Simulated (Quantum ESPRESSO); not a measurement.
# Band gap under strain: honeycomb GeSe monolayer

Runs of a honeycomb GeSe monolayer, by PBEsol in Quantum ESPRESSO; each point is a run of its own.

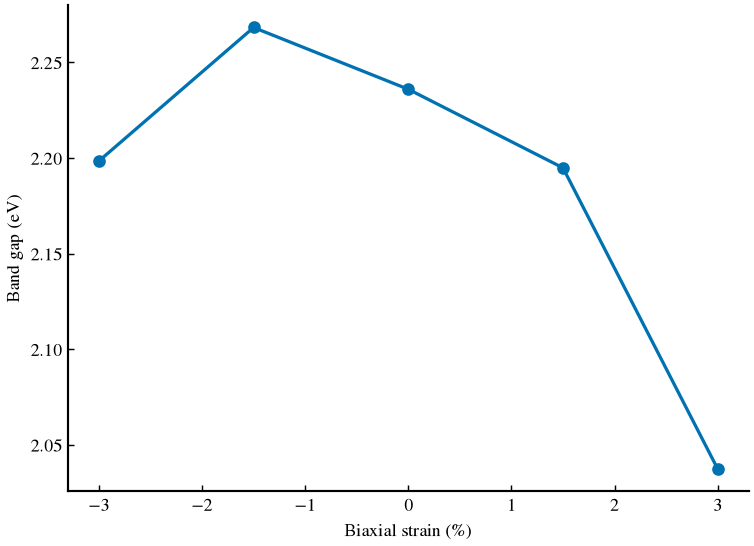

The gap is 2.24 eV in the starting cell, from which the strain counts, 2.20 eV at −3 % and 2.04 eV at +3 %. Among these cells the one at −1.5 % has the lowest energy, so the starting cell isn't quite the equilibrium of this functional. It is widest at -1.5 %. The gaps are taken between the mesh's k-points, so a finer mesh can make them a little smaller.

```
Biaxial strain (%)  Band gap (eV)
                −3           2.20
              −1.5           2.27
                 0           2.24
               1.5           2.19
                 3           2.04
```

Values given without a source come from calculations.

Measured cost: 2.5 min on 2 MPI ranks of Arm Neoverse V2, shared host (Quantum ESPRESSO, whole script of 5 runs, PBEsol, GeSe, k-mesh 12×12×1, cutoff 40 Ry).

[This study's Quantum ESPRESSO runs used version 7.5.]
